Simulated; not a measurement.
**C3H3NO (oxazole): a chain of runs**

Wanted: a series of 18 runs (HF/STO-3G, UHF/STO-3G, HF/3-21G, UHF/3-21G, HF/6-31G*, UHF/6-31G*, B3LYP/6-31G*, PBE/def2-SVP, and more) of C3H3NO. 

The calculation is run with an electronic-structure code.

**1. The structure to begin with**

C3H3NO has 8 atoms, charge 0, and is taken as a singlet. As SMILES, `c1cocn1`. The shape is that of a PBE0-D4/def2-TZVP optimisation. The run starts from this shape.

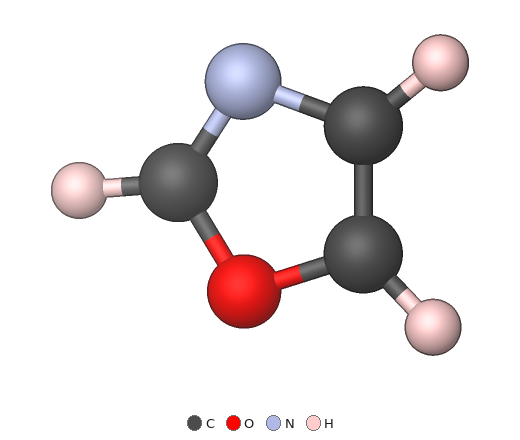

The structure, seen from a chosen angle (carbon dark grey, oxygen red, nitrogen light blue, hydrogen pink).

**2. A geometry optimisation at HF/STO-3G (run 1)**

Contents of molecule.yaml:

```yaml
crystal:
  periodic: [false, false, false]
  atoms:
    - {symbol: C, position_ang: [-0.061900, 0.929600, 0.395600]}
    - {symbol: C, position_ang: [1.003400, 0.196300, 0.014100]}
    - {symbol: O, position_ang: [0.543600, -0.991000, -0.459600]}
    - {symbol: C, position_ang: [-0.792200, -0.904500, -0.335200]}
    - {symbol: "N", position_ang: [-1.214100, 0.202900, 0.162800]}
    - {symbol: H, position_ang: [-0.086300, 1.920900, 0.818200]}
    - {symbol: H, position_ang: [2.069100, 0.345200, 0.007300]}
    - {symbol: H, position_ang: [-1.369200, -1.756600, -0.659100]}
basis:
  gaussian:
    orbitals: STO-3G
hamiltonian:
  xc: hf
relax:
  f_tol: 0.002
output: {orbitals: {seedname: orbitals}}
```

Run with:

```sh
$ dft run molecule.yaml --threads 1 --pin off --max-ram 3480MiB --events-out events.jsonl --progress --plain --runs-dir runs
```

Standard output:

```text
Warning: RAYON_NUM_THREADS=1 ignored (pool sized by the plan → 1); use --threads N
The last accepted step is kept in runs//last_step.txt (removed where the run ends without a failure and the disk answers)
[... 56 lines left out ...]
Total energy: -6571.90315299 eV, -241.5129862763 hartree
[... 8 lines left out ...]
Dipole moment:     0.308606    -0.048444    -0.040886 e Å
```

Wall time 5.1 s (1 thread of Arm Neoverse V1, shared host); peak memory 0.1 GiB.

The path in brief:

```csv
step,energy from the first frame kept (eV),largest force (eV/Å)
1,0.0000,2.4097
2,-0.0854,0.8267
3,-0.0958,0.1808
4,-0.0964,0.0360
5,-0.0964,0.0066
6,-0.0964,0.0110
7,-0.0964,0.0009
```

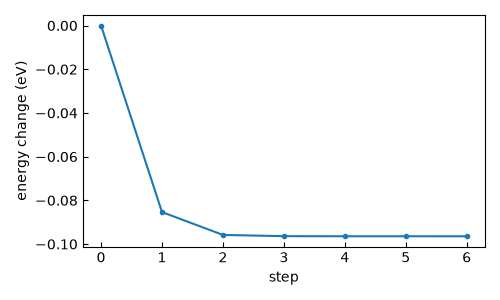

Energy along the run.

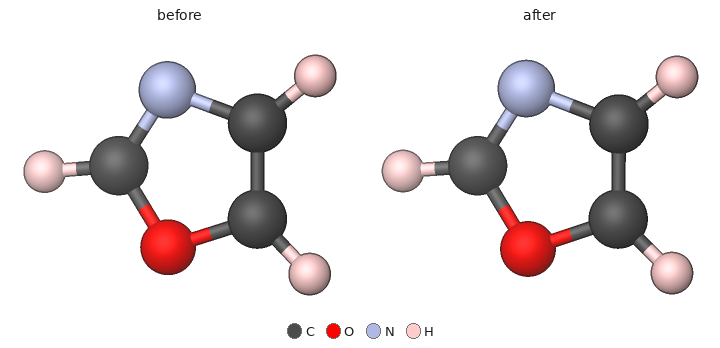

Before and after, at one scale.

After the run. Bond lengths: C1–C2 1.336 Å, C2–O3 1.379 Å, O3–C4 1.372 Å, C1–N5 1.426 Å, C4–N5 1.304 Å, C1–H6 1.079 Å, C2–H7 1.081 Å, C4–H8 1.085 Å. Some angles: C1–C2–O3 109.0°, C2–C1–N5 109.3°, C2–O3–C4 103.6°, O3–C4–N5 115.0°, C1–N5–C4 103.0°, C1–C2–H7 133.4°, O3–C2–H7 117.5°, C2–C1–H6 129.2°, N5–C1–H6 121.5°, O3–C4–H8 117.5°.

**3. Vibrational wavenumbers at HF/STO-3G (run 2)**

Contents of molecule.yaml:

```yaml
crystal:
  periodic: [false, false, false]
  atoms:
    - {symbol: C, position_ang: [-0.042943, 0.936357, 0.397217]}
    - {symbol: C, position_ang: [1.007107, 0.202897, 0.016752]}
    - {symbol: O, position_ang: [0.558243, -1.007480, -0.467701]}
    - {symbol: C, position_ang: [-0.805092, -0.920204, -0.340999]}
    - {symbol: "N", position_ang: [-1.241722, 0.199916, 0.163417]}
    - {symbol: H, position_ang: [-0.064158, 1.928968, 0.820097]}
    - {symbol: H, position_ang: [2.074445, 0.375231, 0.019732]}
    - {symbol: H, position_ang: [-1.393480, -1.772885, -0.664414]}
basis:
  gaussian: {orbitals: STO-3G}
hamiltonian: {xc: hf}
phonons: {temperatures: {t_min: 298.15, t_max: 298.15, t_step: 1}}
```

Run with:

```sh
$ dft run molecule.yaml --threads 1 --pin off --max-ram 3480MiB --events-out events.jsonl --progress --plain --runs-dir runs
```

Standard output:

```text
Warning: RAYON_NUM_THREADS=1 ignored (pool sized by the plan → 1); use --threads N
[... 263 lines left out ...]
Total energy: -6571.90313816 eV, -241.5129857315 hartree
[... 8 lines left out ...]
Dipole moment:     0.308606    -0.048444    -0.040886 e Å
Vibrations: 664.82 713.99 933.66 977.81 1021.88 1027.59 1074.81 1208.31 1221.55 1290.27 1394.15 1459.75 1590.96 1789.23 1856.33 3747.75 3757.12 3796.71 cm⁻¹, zero-point energy 1.830422 eV
```

Wall time 19 s (1 thread of Arm Neoverse V1, shared host); peak memory 0.08 GiB.

Runs 3 to 10 aren't shown in full; the table further down has their settings and results.

**4. The doublet cation: a single-point energy at UHF/6-31G(d) (Cartesian functions) (run 11)**

Contents of job.yaml:

```yaml
crystal:
  periodic: [false, false, false]
  atoms:
    - {symbol: C, position_ang: [-0.053965, 0.924295, 0.392842]}
    - {symbol: C, position_ang: [0.998343, 0.198219, 0.015331]}
    - {symbol: O, position_ang: [0.533952, -0.984069, -0.456168]}
    - {symbol: C, position_ang: [-0.786466, -0.898710, -0.333093]}
    - {symbol: "N", position_ang: [-1.209612, 0.191834, 0.157823]}
    - {symbol: H, position_ang: [-0.083540, 1.906754, 0.811953]}
    - {symbol: H, position_ang: [2.054351, 0.345933, 0.008614]}
    - {symbol: H, position_ang: [-1.360664, -1.741455, -0.653202]}
basis:
  gaussian:
    orbitals: "6-31G*"
total_charge: 1
magnetization:
  spin_polarized: true
  initial_magnetization: 1
hamiltonian:
  xc: hf
```

Run with:

```sh
$ dft run job.yaml --threads 1 --pin off --max-ram 3480MiB --events-out events.jsonl --progress --plain --runs-dir runs
```

Standard output:

```text
Warning: RAYON_NUM_THREADS=1 ignored (pool sized by the plan → 1); use --threads N
Functional definition: HF
  name "HF"
  exchange = exact_x
  correlation = 0
794 factors; integrals over basis functions are off by at most 1.5e-3 eV
mean field evaluation 1: about -6644.4997 eV, gradient 2.9e1 eV
mean field evaluation 2: about -6644.5069 eV, gradient 2.9e1 eV
mean field evaluation 4: about -6648.2987 eV, gradient 3.1e0 eV
mean field evaluation 8: about -6648.4009 eV, gradient 2.2e-1 eV
mean field evaluation 16: about -6647.0513 eV, gradient 1.9e0 eV
mean field -6648.40360616 eV, -244.3243260764 hartree, gradient 3.0e-5 eV, S^2 0.791010; 0 other end points of the search recorded, 0 dependent functions left out
reference -6648.40360616 eV, -244.3243260764 hartree; 18, 17 occupied and 63, 64 virtual orbitals, 794 factors
Total energy: -6648.40360616 eV, -244.3243260764 hartree
```

Wall time 1.4 s (1 thread of Arm Neoverse V1, shared host); peak memory 0.14 GiB.

Runs 12 to 17 aren't shown in full; the table further down has their settings and results.

**5. Vibrational wavenumbers at MP2/6-31G(d) (Cartesian functions) (run 18)**

Contents of molecule.yaml:

```yaml
crystal:
  periodic: [false, false, false]
  atoms:
    - symbol: C
      position_ang: [-0.064690, 0.936855, 0.398880]
    - symbol: C
      position_ang: [1.012693, 0.198421, 0.014475]
    - symbol: O
      position_ang: [0.553343, -1.001192, -0.464714]
    - symbol: C
      position_ang: [-0.799120, -0.910541, -0.337288]
    - symbol: N
      position_ang: [-1.228064, 0.212097, 0.167627]
    - symbol: H
      position_ang: [-0.090112, 1.930305, 0.822394]
    - symbol: H
      position_ang: [2.081313, 0.342724, 0.005476]
    - symbol: H
      position_ang: [-1.372961, -1.765868, -0.662749]
basis:
  gaussian: {orbitals: "6-31G*"}
correlation: {method: mp2}
phonons: {temperatures: {t_min: 298.15, t_max: 298.15, t_step: 1}}
```

Run with:

```sh
$ dft run molecule.yaml --threads 1 --pin off --max-ram 3480MiB --events-out events.jsonl --progress --plain --runs-dir runs
```

Standard output:

```text
Warning: RAYON_NUM_THREADS=1 ignored (pool sized by the plan → 1); use --threads N
[... 26 lines left out ...]
5 core orbitals not correlated: weight in the atoms' cores, before any rotation towards them, 1.000 or more for the frozen orbitals, at most 0.000 for the correlated occupied ones
[... 86 lines left out ...]
5 core orbitals not correlated: weight in the atoms' cores, before any rotation towards them, 1.000 or more for the frozen orbitals, at most 0.000 for the correlated occupied ones
[... 86 lines left out ...]
5 core orbitals not correlated: weight in the atoms' cores, before any rotation towards them, 1.000 or more for the frozen orbitals, at most 0.000 for the correlated occupied ones
[... 86 lines left out ...]
5 core orbitals not correlated: weight in the atoms' cores, before any rotation towards them, 1.000 or more for the frozen orbitals, at most 0.000 for the correlated occupied ones
[... 85 lines left out ...]
Dipole moment:     0.336244    -0.031694    -0.035570 e Å
[... 1 line left out ...]
Checks for a lower state left out: cluster_reference
```

Wall time 2 min (1 thread of Arm Neoverse V1, shared host); peak memory 0.2 GiB.

**6. The series**

```csv
run,level,task,walk f tol,partner,energy (Eh),dipole moment (D),wall time
1,HF/STO-3G,optimise,0.002,base,-241.512986,1.51,5.1 s
2,HF/STO-3G,frequencies,–,base,-241.512986,1.51,19 s
3,UHF/STO-3G,energy,–,cation,-241.243451,–,0.5 s
4,UHF/STO-3G,optimise,–,cation,-241.272707,–,6.3 s
5,HF/3-21G,optimise,0.002,base,-243.251037,1.52,7.5 s
6,HF/3-21G,frequencies,–,base,-243.251036,1.52,23 s
7,UHF/3-21G,energy,–,cation,-242.919508,–,1 s
8,UHF/3-21G,optimise,–,cation,-242.935721,–,12 s
9,HF/6-31G* (Cartesian functions),optimise,0.002,base,-244.632967,1.58,13 s
10,HF/6-31G* (Cartesian functions),frequencies,–,base,-244.632967,1.58,56 s
11,UHF/6-31G* (Cartesian functions),energy,–,cation,-244.324326,–,1.4 s
12,UHF/6-31G* (Cartesian functions),optimise,–,cation,-244.338315,–,15 s
13,B3LYP/6-31G* (Cartesian functions),optimise,0.002,base,-246.069881,1.53,23 s
14,B3LYP/6-31G* (Cartesian functions),frequencies,–,base,-246.069881,1.53,1.7 min
15,PBE/def2-SVP,optimise,0.002,base,-245.611645,1.51,20 s
16,PBE/def2-SVP,frequencies,–,base,-245.611645,1.51,74 s
17,MP2/6-31G* (Cartesian functions),optimise,0.002,base,-245.349695,1.63,22 s
18,MP2/6-31G* (Cartesian functions),frequencies,–,base,-245.349695,1.63,2 min
```

**7. Results**

| quantity | value |
| --- | --- |
| run 18, MP2/6-31G*: total energy | -245.34970 Eh |
| run 18, MP2/6-31G*: dipole moment (correlated density) | 1.63 D |
| run 18, MP2/6-31G*: correlation energy (5 core orbitals frozen) | -721.1 mEh |
| run 18, MP2/6-31G*: largest force on an atom | 0.001 eV/Å |
| run 18, MP2/6-31G*: lowest harmonic wavenumber | 621 cm⁻¹ |
| run 18, MP2/6-31G*: highest harmonic wavenumber | 3360 cm⁻¹ |
| run 18, MP2/6-31G*: zero-point energy | 155.0 kJ/mol |
| vertical ionisation energy (to the doublet cation), HF/STO-3G | 7.334 eV |
| vertical ionisation energy (to the doublet cation), HF/3-21G | 9.021 eV |
| vertical ionisation energy (to the doublet cation), HF/6-31G* | 8.399 eV |
| adiabatic ionisation energy (to the doublet cation, no zero-point term), HF/STO-3G | 6.538 eV |
| adiabatic ionisation energy (to the doublet cation, no zero-point term), HF/3-21G | 8.580 eV |
| adiabatic ionisation energy (to the doublet cation, no zero-point term), HF/6-31G* | 8.018 eV |

What this shows: At HF/STO-3G: removing an electron at fixed nuclei costs 7.33 eV (708 kJ/mol). Its partner is spin-contaminated (⟨S²⟩ = 0.91 against 0.75), so the difference is in doubt. In a minimal basis such a difference can be off by several eV, whatever the method. At HF/3-21G: the vertical ionisation energy comes to 9.02 eV (208 kcal/mol). At HF/6-31G*: the vertical ionisation energy comes to 8.40 eV (194 kcal/mol). At HF/STO-3G: the adiabatic ionisation energy (to the doublet cation, no zero-point term) is 6.54 eV (631 kJ/mol). Totals of different functionals can't be ranked against each other. In runs 17, 18 the log says that unrestricted orbitals would lower the reference, so the values rest on an unstable closed-shell determinant (other closed-shell runs at this shape may share the fault). In runs 1, 2, 3, 4 the basis is minimal, so the values are rough. Spin contamination of the reference: run 4 ⟨S²⟩ = 1.06, run 3 ⟨S²⟩ = 0.91, run 8 ⟨S²⟩ = 0.87. All runs together took 8.7 min, the longest 2 min.
